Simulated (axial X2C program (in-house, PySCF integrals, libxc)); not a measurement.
## Run report: IZr⁻, relativistic diatomic calculation

- system: IZr⁻, single determinant with M_S = 1 and |Λ| = 0.
- method: PW91, spin-free X2C-1e, I dyall-acv3z, Zr dyall-acv3z (cores contracted) (axial X2C program (in-house, PySCF integrals, libxc))

### The input
```
{"zs": [53, 40], "q": -1, "bas": ["dyall-acv3z", "dyall-acv3z"], "levels": ["PBE0", "HF", "PW91"], "cc": true, "r0": 2.87, "thr": -1.0, "nmax": 90, "npts": 10, "nst": 2, "ntry": 6}
```

The line is the task of a batch: nuclear charges, charge, bases, the levels to run, a first guess of the distance and further settings. This report covers PW91 without spin-orbit coupling. The log is that of the reference distance 2.801 Å.

Launched within a batch (the task file carries these settings):
```bash
python <driver script> task.json out
```

### Output
```
spin-free X2C-1e  PW91
basis functions 310  fitting functions 1448  grid points 5805
iter        total energy     max residual
   1     -10714.962847641     1.04e-01
   2     -10714.968951164     4.51e-03
   3     -10714.966704814     8.55e-03
   4     -10714.969246466     1.90e-03
   5     -10714.969328031     3.66e-04
   6     -10714.969338766     1.01e-04
   7     -10714.969339251     1.52e-05
   8     -10714.969339260     9.24e-06
   9     -10714.969339265     2.19e-06
  10     -10714.969339265     1.55e-06
converged
one-electron -15538.30728676  Coulomb 4722.23403208  exact exchange 0.00000000  xc functional -299.41578725  nuclear repulsion 400.51970266
```

### The points of the curve

| R (Å) | E (hartree) | dipole (D; origin at the first atom, positive when the second is positive) | highest filled (eV) | lowest empty (eV) |
| --- | --- | --- | --- | --- |
| 2.633 | −10714.964959 | −12.32 | 1.02 | 1.31 |
| 2.717 | −10714.968196 | −12.23 | 0.96 | 1.26 |
| 2.801 | −10714.969339 | −12.09 | 0.91 | 1.21 |
| 2.899 | −10714.968808 | −11.87 | 0.84 | 1.15 |
| 2.997 | −10714.966936 | −11.61 | 0.78 | 1.09 |

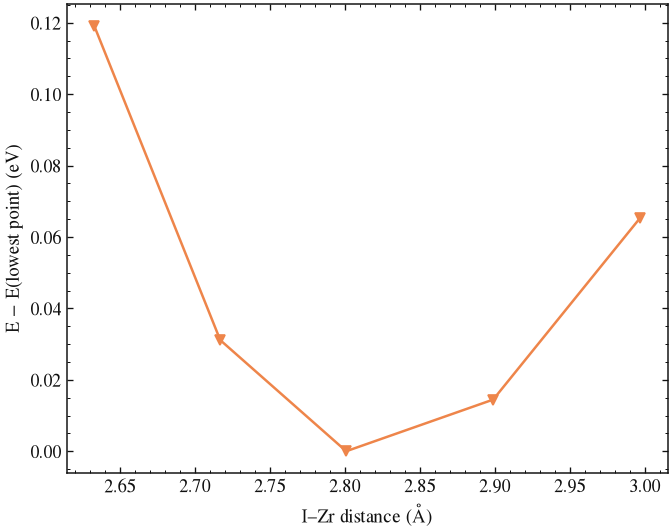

Fig. 1: Energy at 5 bond lengths, for one set of occupations held fixed; the line joins the points. A polynomial of degree 3 through 5 points gives rₑ = 2.819 Å, ωₑ = 165.9 cm⁻¹ and Bₑ = 0.04031 cm⁻¹. The minimum lies 1.74 eV below I⁻ + Zr, each computed as one determinant at the same level.

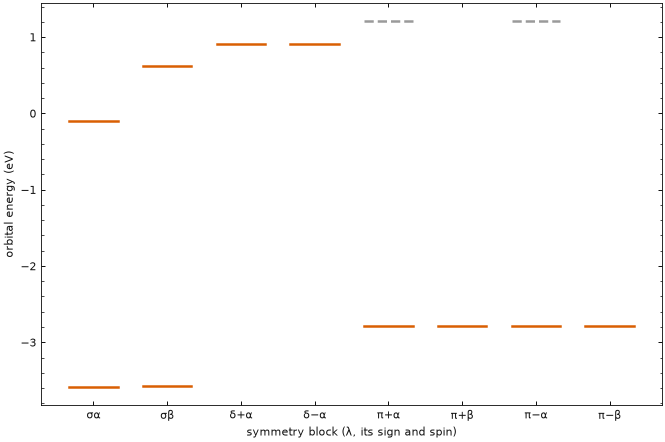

Fig. 2: Orbital energies near the frontier at 2.80 Å, filled (solid) and empty (dashed); a label such as π−α means λ = −1 and α spin. The highest filled orbital (δ−α; 98 % Zr d) lies at 0.91 eV, the lowest empty one (π−α; 83 % Zr d, 5 % I d) at 1.21 eV. A filled level above zero is held only by the finite basis .

### Key numbers

| quantity | value |
| --- | --- |
| outcome | converged; a filled level lies above zero |
| bond length rₑ | 2.819 Å |
| ωₑ | 165.9 cm⁻¹ |
| energy at the minimum | −10714.96937 hartree |
| depth below the fragments | 1.74 eV |
| largest ⟨S²⟩ along the curve | 2.56 |
| hardware | 1 thread of Arm Neoverse N1, 24 GiB of memory available, shared host |
| wall time | 5.9 s |

### Notes

The highest filled level (PW91, up to 1.02 eV) lies above zero. That is common for anions, where the functional's self-interaction leaves the outer electrons unbound; only the finite basis holds them, so such levels depend on it. ⟨S²⟩ reaches 2.56 where a pure state of this multiplicity has 2.00, so the determinant is spin-contaminated. Caveats: 5 of the 10 points asked for were kept.
